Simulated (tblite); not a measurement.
Geometry relaxation, with input and output: C$_{3}$H$_{11}$SSi$_{2}$

C$_{3}$H$_{11}$SSi$_{2}$, multiplicity 2, SMILES CC[SiH]S[SiH2]C, computed with GFN2-xTB geometry optimisation, gas phase (tblite 0.8.0).

It belongs to a series of runs on one base structure; here: H removed from Si.

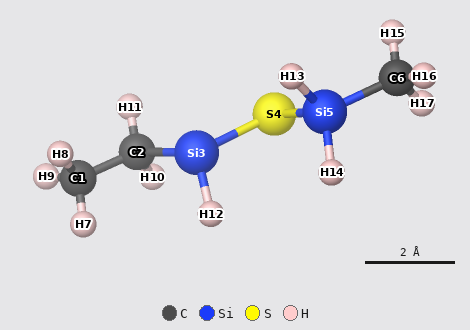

Figure 1. The input geometry (ball-and-stick view, seen at a tilt; atoms are numbered from 1 in the order of the input). Bond lengths as drawn: C–C 1.53 Å, C–H 1.08 to 1.11 Å, C–Si 1.84 to 1.85 Å, H–Si 1.48 Å and S–Si 2.14 to 2.15 Å.

Input
```
{"job": {"kind": "relax", "xc": "GFN2-xTB", "basis": "xTB"}, "charge": 0, "multiplicity": 2}
C      3.695200    -0.181200    -0.060800
C      2.409800     0.459200     0.480400
Si     0.828600    -0.327800    -0.080500
S     -0.818400     0.726800     0.817300
Si    -2.357400    -0.266700    -0.285200
C     -3.997600     0.431500     0.186500
H      3.766400    -1.229300     0.224400
H      3.726700    -0.118200    -1.149300
H      4.571500     0.340400     0.331600
H      2.449600     0.414900     1.589500
H      2.406100     1.514100     0.213700
H      0.761900    -1.745900     0.348500
H     -2.102700    -0.040200    -1.727600
H     -2.300600    -1.721600    -0.016800
H     -4.047600     1.515800    -0.008400
H     -4.805800    -0.044600    -0.357700
H     -4.192900     0.284800     1.257600
```

The first line tells a small driver script what to run in tblite; the rest is the geometry in Å.

Run as:
```bash
OMP_NUM_THREADS=1 python <driver script> task.json out
```

What the program printed
```
step      E/eV     max force
  0    -509.34109    1.353
  1    -509.39969    0.356
  2    -509.40583    0.173
  3    -509.41027    0.206
  4    -509.41597    0.236
  5    -509.42245    0.226
  6    -509.42637    0.132
  7    -509.42796    0.086
  8    -509.42882    0.074
  9    -509.42964    0.083
 10    -509.43050    0.073
 11    -509.43118    0.077
 12    -509.43173    0.070
 13    -509.43230    0.064
 14    -509.43296    0.071
 15    -509.43361    0.070
 16    -509.43416    0.049
 17    -509.43468    0.083
 18    -509.43524    0.090
 19    -509.43583    0.076
 20    -509.43641    0.076
 21    -509.43693    0.057
 22    -509.43737    0.055
 23    -509.43772    0.047
 24    -509.43798    0.044
 25    -509.43819    0.042
 26    -509.43843    0.040
 27    -509.43870    0.049
 28    -509.43896    0.054
 29    -509.43917    0.039
 30    -509.43934    0.034
 31    -509.43947    0.034
 32    -509.43958    0.032
 33    -509.43967    0.030
 34    -509.43975    0.025
 35    -509.43984    0.024
 36    -509.43995    0.027
 37    -509.44009    0.038
 38    -509.44025    0.033
 39    -509.44039    0.031
 40    -509.44051    0.028
 41    -509.44064    0.031
 42    -509.44081    0.036
 43    -509.44101    0.038
 44    -509.44124    0.035
 45    -509.44146    0.039
 46    -509.44169    0.033
 47    -509.44195    0.044
 48    -509.44227    0.046
 49    -509.44261    0.036
 50    -509.44293    0.046
 51    -509.44320    0.041
 52    -509.44341    0.037
 53    -509.44355    0.023
 54    -509.44364    0.018
 55    -509.44371    0.016
 56    -509.44375    0.019
 57    -509.44378    0.013
 58    -509.44380    0.010
```

Trajectory as extended XYZ (Å, eV, eV/Å), 6 of the 59 frames kept, from step=0 to step=58
```
17
Properties=species:S:1:pos:R:3:forces:R:3 step=0 energy=-509.34109
C     3.6952   -0.1812   -0.0608   -0.1600   0.1690  -0.0250
C     2.4098    0.4592    0.4804    1.0920   0.2350   0.7120
Si    0.8286   -0.3278   -0.0805   -0.4810  -0.8550  -0.2910
S    -0.8184    0.7268    0.8173   -0.0300   0.0090   0.0420
Si   -2.3574   -0.2667   -0.2852    0.6120  -0.7010  -0.7670
C    -3.9976    0.4315    0.1865   -0.8810   0.7900   0.6560
H     3.7664   -1.2293    0.2244   -0.0620   0.0660  -0.0170
H     3.7267   -0.1182   -1.1493   -0.0290  -0.0380   0.1110
H     4.5715    0.3404    0.3316   -0.1200  -0.0830  -0.0320
H     2.4496    0.4149    1.5895   -0.0220   0.0900  -0.4270
H     2.4061    1.5141    0.2137    0.0560   0.1400   0.0380
H     0.7619   -1.7459    0.3485   -0.0640   0.2540  -0.0920
H    -2.1027   -0.0402   -1.7276    0.0380  -0.0560   0.3460
H    -2.3006   -1.7216   -0.0168    0.0700   0.3330  -0.0060
H    -4.0476    1.5158   -0.0084   -0.0180  -0.4720   0.0990
H    -4.8058   -0.0446   -0.3577   -0.0030   0.0120  -0.0390
H    -4.1929    0.2848    1.2576    0.0020   0.1070  -0.3080
17
Properties=species:S:1:pos:R:3:forces:R:3 step=12 energy=-509.43173
C     3.7010   -0.1706   -0.0562    0.0110   0.0090   0.0140
C     2.4477    0.4841    0.5050   -0.0140  -0.0030   0.0030
Si    0.8646   -0.3712   -0.0930   -0.0060   0.0250  -0.0250
S    -0.8086    0.6814    0.7739   -0.0660   0.0030  -0.0220
Si   -2.3783   -0.2915   -0.3258   -0.0170   0.0190   0.0200
C    -4.0346    0.4480    0.2040    0.0090  -0.0180   0.0080
H     3.7443   -1.2191    0.2286    0.0130  -0.0060  -0.0140
H     3.7149   -0.1127   -1.1421   -0.0120  -0.0110   0.0090
H     4.5945    0.3220    0.3206    0.0370   0.0030   0.0200
H     2.4703    0.4442    1.5973    0.0380   0.0200   0.0000
H     2.4287    1.5404    0.2311    0.0100  -0.0060   0.0110
H     0.7436   -1.7640    0.3401    0.0360  -0.0350   0.0030
H    -2.0788   -0.0564   -1.7352   -0.0310  -0.0190  -0.0130
H    -2.2815   -1.7172   -0.0182   -0.0330   0.0060  -0.0130
H    -4.0683    1.5169    0.0077   -0.0070  -0.0350   0.0040
H    -4.8480   -0.0238   -0.3398    0.0070   0.0330  -0.0090
H    -4.2184    0.3014    1.2650    0.0250   0.0140   0.0050
17
Properties=species:S:1:pos:R:3:forces:R:3 step=23 energy=-509.43772
C     3.7137   -0.1704   -0.0469    0.0100   0.0130   0.0080
C     2.4671    0.4927    0.5219   -0.0150   0.0010   0.0000
Si    0.8853   -0.3632   -0.0834   -0.0370   0.0060  -0.0280
S    -0.8322    0.6689    0.7336    0.0190  -0.0360  -0.0180
Si   -2.4117   -0.3069   -0.3514    0.0250   0.0160   0.0300
C    -4.0464    0.4537    0.2112   -0.0020   0.0050  -0.0020
H     3.7558   -1.2213    0.2298   -0.0200   0.0000   0.0010
H     3.7188   -0.1072   -1.1323    0.0120  -0.0070  -0.0020
H     4.6132    0.3125    0.3284    0.0320   0.0200   0.0060
H     2.5056    0.4654    1.6141   -0.0140  -0.0150  -0.0040
H     2.4505    1.5467    0.2397    0.0170   0.0040   0.0050
H     0.7955   -1.7671    0.3262   -0.0030   0.0110   0.0180
H    -2.1334   -0.0905   -1.7680   -0.0210  -0.0030  -0.0070
H    -2.3329   -1.7306   -0.0346   -0.0100  -0.0130  -0.0030
H    -4.0707    1.5232    0.0206    0.0070  -0.0090  -0.0020
H    -4.8759   -0.0016   -0.3219   -0.0100   0.0120   0.0140
H    -4.2093    0.3075    1.2761    0.0100  -0.0040  -0.0160
17
Properties=species:S:1:pos:R:3:forces:R:3 step=35 energy=-509.43984
C     3.7244   -0.1659   -0.0405   -0.0020   0.0090   0.0110
C     2.4723    0.4981    0.5179   -0.0080  -0.0130  -0.0050
Si    0.8956   -0.3596   -0.1049    0.0050  -0.0090  -0.0100
S    -0.8342    0.6493    0.7105    0.0050   0.0210   0.0050
Si   -2.4260   -0.3194   -0.3587   -0.0120  -0.0140  -0.0150
C    -4.0478    0.4580    0.2163    0.0040   0.0030   0.0020
H     3.7594   -1.2167    0.2394   -0.0040   0.0140  -0.0120
H     3.7386   -0.1051   -1.1267    0.0100  -0.0050   0.0200
H     4.6236    0.3152    0.3406   -0.0060   0.0090   0.0040
H     2.4943    0.4548    1.6101    0.0020   0.0050  -0.0050
H     2.4650    1.5559    0.2492   -0.0010  -0.0190  -0.0040
H     0.8138   -1.7558    0.3328   -0.0010  -0.0050  -0.0110
H    -2.1742   -0.1071   -1.7809    0.0060  -0.0020  -0.0030
H    -2.3626   -1.7444   -0.0433    0.0040  -0.0050   0.0020
H    -4.0608    1.5273    0.0260    0.0070   0.0110   0.0040
H    -4.8898    0.0150   -0.3069   -0.0010  -0.0030   0.0100
H    -4.1984    0.3124    1.2823   -0.0090   0.0040   0.0070
17
Properties=species:S:1:pos:R:3:forces:R:3 step=46 energy=-509.44169
C     3.7368   -0.1571   -0.0228   -0.0140   0.0160   0.0100
C     2.4632    0.4893    0.5056   -0.0050   0.0060  -0.0030
Si    0.9000   -0.3741   -0.1426    0.0230   0.0030  -0.0090
S    -0.8294    0.6459    0.6601   -0.0100   0.0020   0.0140
Si   -2.4422   -0.3363   -0.3668    0.0040   0.0110   0.0100
C    -4.0437    0.4660    0.2342    0.0060   0.0150  -0.0060
H     3.7756   -1.2088    0.2536    0.0200   0.0220  -0.0110
H     3.7831   -0.0899   -1.1077   -0.0060  -0.0100   0.0210
H     4.6149    0.3395    0.3870    0.0090  -0.0320  -0.0020
H     2.4647    0.4461    1.5986   -0.0090   0.0130  -0.0180
H     2.4534    1.5465    0.2355   -0.0140  -0.0020   0.0090
H     0.8176   -1.7672    0.3012   -0.0120  -0.0260  -0.0080
H    -2.2031   -0.1364   -1.7921   -0.0140   0.0020  -0.0270
H    -2.3766   -1.7596   -0.0480    0.0000  -0.0150   0.0220
H    -4.0327    1.5349    0.0390   -0.0090   0.0120   0.0070
H    -4.9043    0.0424   -0.2753    0.0170  -0.0080   0.0110
H    -4.1844    0.3308    1.3036    0.0140  -0.0100  -0.0190
17
Properties=species:S:1:pos:R:3:forces:R:3 step=58 energy=-509.44380
C     3.7496   -0.1428    0.0044   -0.0010  -0.0020  -0.0010
C     2.4497    0.4815    0.4923   -0.0010   0.0050   0.0010
Si    0.9109   -0.3995   -0.1893   -0.0040  -0.0010  -0.0090
S    -0.8172    0.6329    0.6042    0.0040   0.0050  -0.0020
Si   -2.4540   -0.3493   -0.3802    0.0050   0.0000   0.0000
C    -4.0278    0.4821    0.2512   -0.0010   0.0010   0.0010
H     3.7977   -1.1957    0.2722   -0.0040  -0.0020   0.0050
H     3.8313   -0.0672   -1.0773   -0.0060  -0.0030  -0.0030
H     4.6088    0.3594    0.4461   -0.0020  -0.0020   0.0040
H     2.4182    0.4476    1.5846    0.0030  -0.0040   0.0030
H     2.4263    1.5369    0.2162    0.0000   0.0090   0.0020
H     0.8094   -1.7965    0.2411    0.0070  -0.0010  -0.0050
H    -2.2574   -0.1768   -1.8166    0.0030  -0.0010   0.0000
H    -2.3956   -1.7667   -0.0308   -0.0020   0.0000   0.0030
H    -4.0078    1.5513    0.0595    0.0020   0.0030  -0.0030
H    -4.9054    0.0699   -0.2372   -0.0020  -0.0050   0.0010
H    -4.1437    0.3449    1.3229    0.0000  -0.0020   0.0040
```

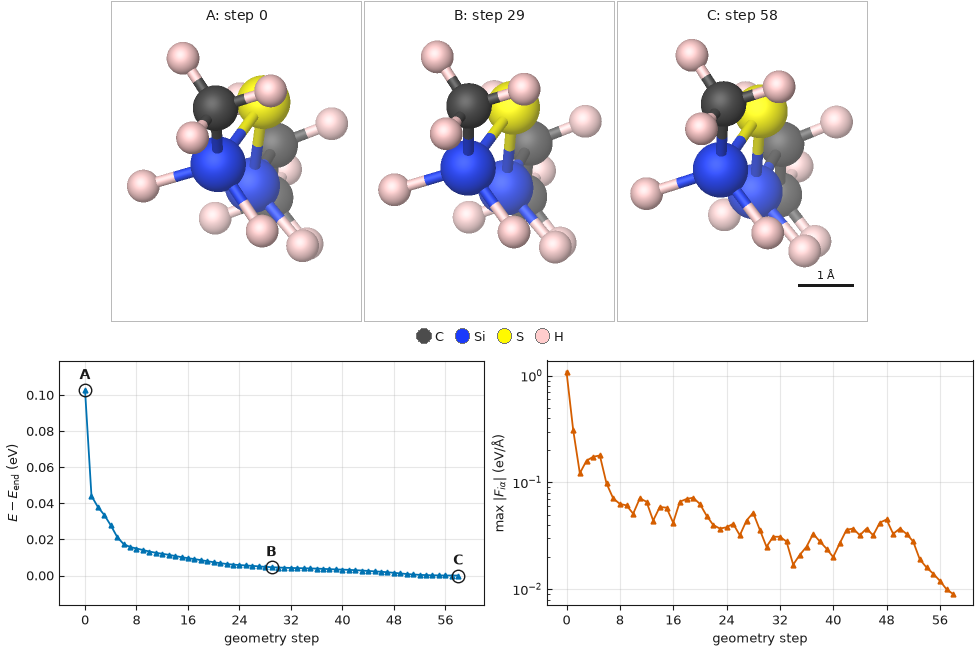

Figure 2. Frames of the relaxation (ball-and-stick view, seen at an oblique angle) above the curves, on which the letters mark them (steps are counted from 0).

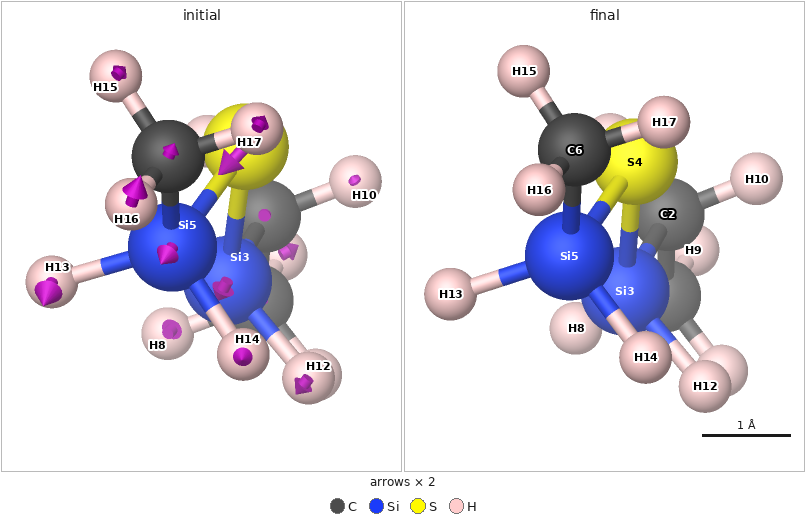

Figure 3. Before (left) and after (right) the relaxation, at one scale (ball-and-stick view, seen at an oblique angle). The pink arrows give the displacements, magnified 2 times. The largest move after the best rigid fit is that of S4, 0.23 Å. Largest moves by element: S 0.23 Å, H 0.22 Å, Si 0.16 Å, C 0.09 Å. Among the contacts that change: C2–Si3 1.853 → 1.900 Å, Si5–C6 1.844 → 1.889 Å, Si5–H13 1.482 → 1.460 Å, Si3–H12 1.483 → 1.465 Å. Among the angles that change: Si3–S4–Si5 96.2° → 102.8°, S4–Si5–C6 109.4° → 106.3°, C6–Si5–H13 110.1° → 112.9°. After 58 geometry steps the energy has fallen by 0.103 eV. The largest force component goes from 1.1 to 0.009 eV/Å. (Atoms are counted from 1 in the order of the input.)

Results in brief

```csv
quantity,value
outcome,converged
total energy,−509.4438 eV
hardware,"1 CPU thread, shared host"
peak memory,0.18 GiB
```

The GFN2-xTB geometry optimisation behind this (17 atoms in its input) took 0.48 s on one thread of Arm Neoverse V1. The machine was shared with other jobs, which can slow a run.
